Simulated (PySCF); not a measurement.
**Geometry relaxation of CH4GeO2**

- system: CH4GeO2, SMILES O=C[O][GeH3]
- method: B3LYP-D3(BJ)/def2-SVP geometry optimisation from the GFN2-xTB point and Hessian, gas phase (PySCF 2.14.0)

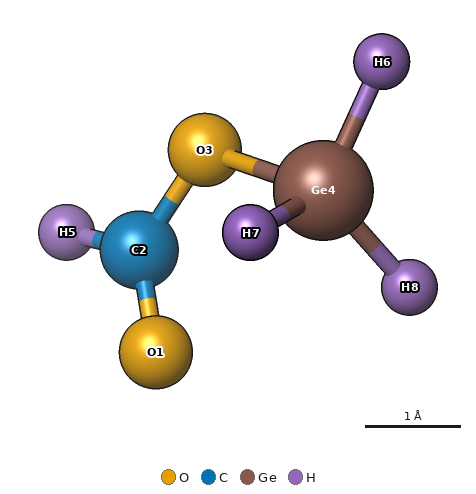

**Figure 1.** The structure as given in the input (ball-and-stick view, seen at a tilt; atoms are numbered from 1 in the order of the input). Sticks mark near contacts. Bond lengths as drawn: C–H 1.10 Å, C–O 1.20 to 1.30 Å, Ge–H 1.49 Å and Ge–O 1.85 Å.

## The input
```
{"job": {"xc": "B3LYP", "basis": "def2-SVP", "kind": "refine"}, "charge": 0, "multiplicity": 1}
O      1.225229     1.074636     0.512826
C      1.431764    -0.050204     0.140663
O      0.493256    -0.856259    -0.248975
Ge    -1.146452    -0.006934    -0.135751
H      2.438844    -0.496243     0.097627
H     -1.989892    -1.137130    -0.630189
H     -1.356004     0.323409     1.302112
H     -1.087689     1.158138    -1.062876
```

The first line tells a small driver script what to run in PySCF; the rest is the geometry in Å.

Command:
```bash
OMP_NUM_THREADS=1 python <driver script> task.json out
```

## What the program printed
```
step      E/eV     max force
  0    -61705.24552   1.0122
  1    -61705.35657   0.3018
  2    -61705.36381   0.2481
  3    -61705.36491   0.0628
  4    -61705.36507   0.0114
```

## Trajectory as extended XYZ (Å, eV, eV/Å), 5 frames, from step=0 to step=4
```
8
Properties=species:S:1:pos:R:3:forces:R:3 step=0 energy=-61705.24552
O     1.2252    1.0746    0.5128    0.0930   0.9470   0.3450
C     1.4318   -0.0502    0.1407    0.7980   0.0290   0.1000
O     0.4933   -0.8563   -0.2490   -0.4020  -0.8400  -0.3460
Ge   -1.1465   -0.0069   -0.1358    0.2230  -0.2710  -0.0690
H     2.4388   -0.4962    0.0976    0.2760  -0.1830  -0.0320
H    -1.9899   -1.1371   -0.6302   -0.5950  -0.5100  -0.2470
H    -1.3560    0.3234    1.3021   -0.2650   0.2000   0.7330
H    -1.0877    1.1581   -1.0629   -0.1280   0.6290  -0.4850
8
Properties=species:S:1:pos:R:3:forces:R:3 step=1 energy=-61705.35657
O     1.3213    1.0944    0.5321    0.0890   0.2180   0.0890
C     1.4878   -0.0385    0.1512    0.1940   0.0440   0.0380
O     0.5154   -0.8352   -0.2413   -0.2340  -0.1690  -0.0880
Ge   -1.1579   -0.0258   -0.1440    0.0390  -0.0310  -0.0080
H     2.4811   -0.5306    0.0914    0.0390  -0.0370  -0.0090
H    -2.0446   -1.1660   -0.6456   -0.0700  -0.0850  -0.0370
H    -1.4320    0.3323    1.3164   -0.0350   0.0080   0.0720
H    -1.1620    1.1788   -1.0848   -0.0210   0.0520  -0.0550
8
Properties=species:S:1:pos:R:3:forces:R:3 step=2 energy=-61705.36381
O     1.3931    1.1103    0.5493    0.0340  -0.2330  -0.0780
C     1.5103   -0.0276    0.1580   -0.0110   0.0920   0.0320
O     0.5034   -0.8012   -0.2334    0.2120   0.0270   0.0340
Ge   -1.1728   -0.0308   -0.1480   -0.1040   0.0810   0.0140
H     2.4850   -0.5643    0.0799   -0.1020   0.0660   0.0110
H    -2.0407   -1.1902   -0.6520   -0.0210  -0.0110  -0.0070
H    -1.4685    0.3341    1.3123   -0.0040  -0.0120   0.0000
H    -1.2009    1.1791   -1.0906   -0.0040  -0.0100  -0.0060
8
Properties=species:S:1:pos:R:3:forces:R:3 step=3 energy=-61705.36491
O     1.3926    1.1074    0.5482    0.0100  -0.0290  -0.0080
C     1.5127   -0.0285    0.1580   -0.0360   0.0050  -0.0030
O     0.5105   -0.8045   -0.2336   -0.0320   0.0460   0.0130
Ge   -1.1753   -0.0280   -0.1474    0.0550  -0.0300  -0.0050
H     2.4868   -0.5596    0.0817   -0.0050   0.0050   0.0010
H    -2.0473   -1.1867   -0.6516    0.0080   0.0040   0.0020
H    -1.4694    0.3312    1.3143    0.0000   0.0000  -0.0030
H    -1.2016    1.1782   -1.0942   -0.0010  -0.0010   0.0040
8
Properties=species:S:1:pos:R:3:forces:R:3 step=4 energy=-61705.36507
O     1.3933    1.1071    0.5483    0.0020   0.0030   0.0020
C     1.5117   -0.0285    0.1579   -0.0030  -0.0040  -0.0020
O     0.5089   -0.8031   -0.2330    0.0030   0.0050   0.0010
Ge   -1.1736   -0.0287   -0.1474   -0.0110   0.0030   0.0000
H     2.4852   -0.5600    0.0810    0.0020  -0.0020  -0.0010
H    -2.0452   -1.1873   -0.6516    0.0040   0.0010   0.0000
H    -1.4696    0.3317    1.3139    0.0020  -0.0020  -0.0040
H    -1.2015    1.1782   -1.0936    0.0010  -0.0030   0.0030
```

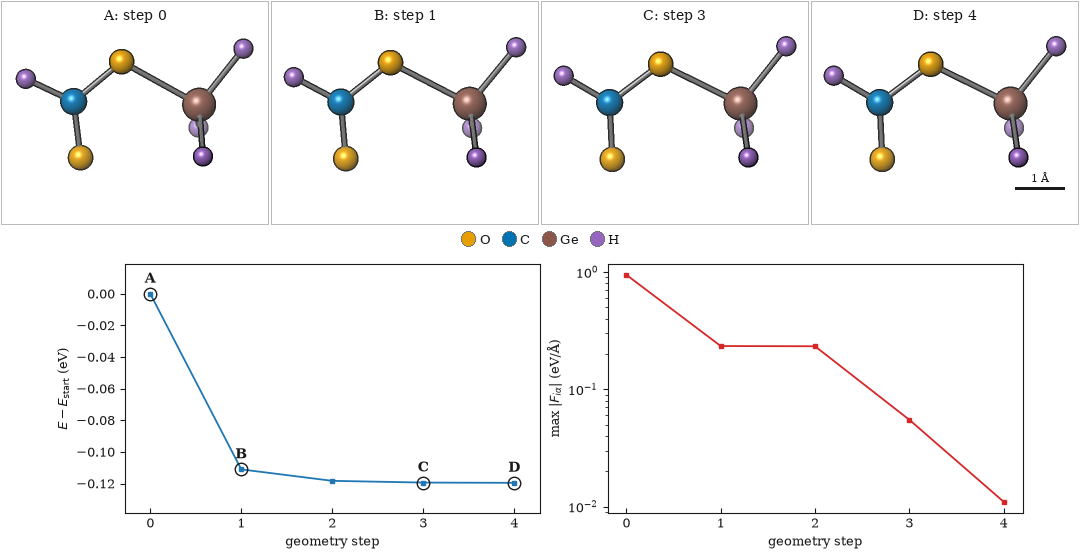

**Figure 2.** Frames of the relaxation (ball-and-stick view, seen at a tilt) above the curves, on which the letters mark them (steps are counted from 0).

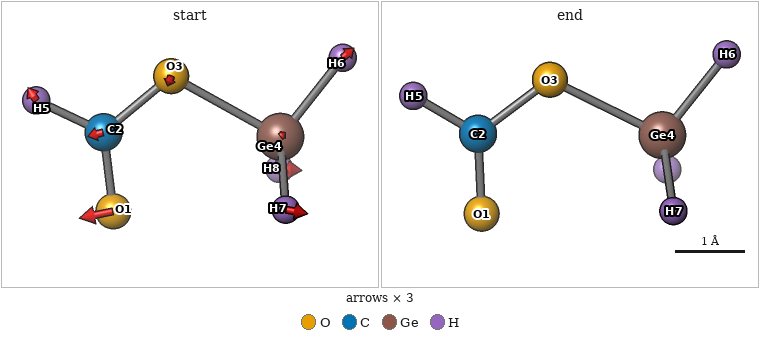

**Figure 3.** Before (left) and after (right) the relaxation, at one scale (ball-and-stick view, seen at a tilt). The red arrows give the displacements, magnified 3 times. The energy falls by 0.120 eV in 4 geometry steps. Largest force component: 0.95 eV/Å at the start, 0.011 eV/Å at the end. O1 moves most after the best rigid fit: 0.17 Å. Largest moves by element: O 0.17 Å, H 0.12 Å, C 0.08 Å, Ge 0.04 Å. Distances before and after: Ge4–H7 1.490 → 1.534 Å, Ge4–H6 1.494 → 1.535 Å, C2–O3 1.297 → 1.326 Å, C2–H5 1.102 → 1.112 Å. Among the angles that change: C2–O3–Ge4 109.7° → 115.4°, O3–Ge4–H6 97.6° → 100.7°, O3–C2–H5 113.4° → 111.3°. (Atoms are counted from 1 in the order of the input.)

## Results in brief

- outcome: converged
- total energy: −2267.630360 hartree
- hardware: 1 CPU thread, shared host
- wall time: 21 s
- peak memory: 0.47 GiB

Hardware: one thread of Arm Neoverse V1. The machine was shared with other jobs.
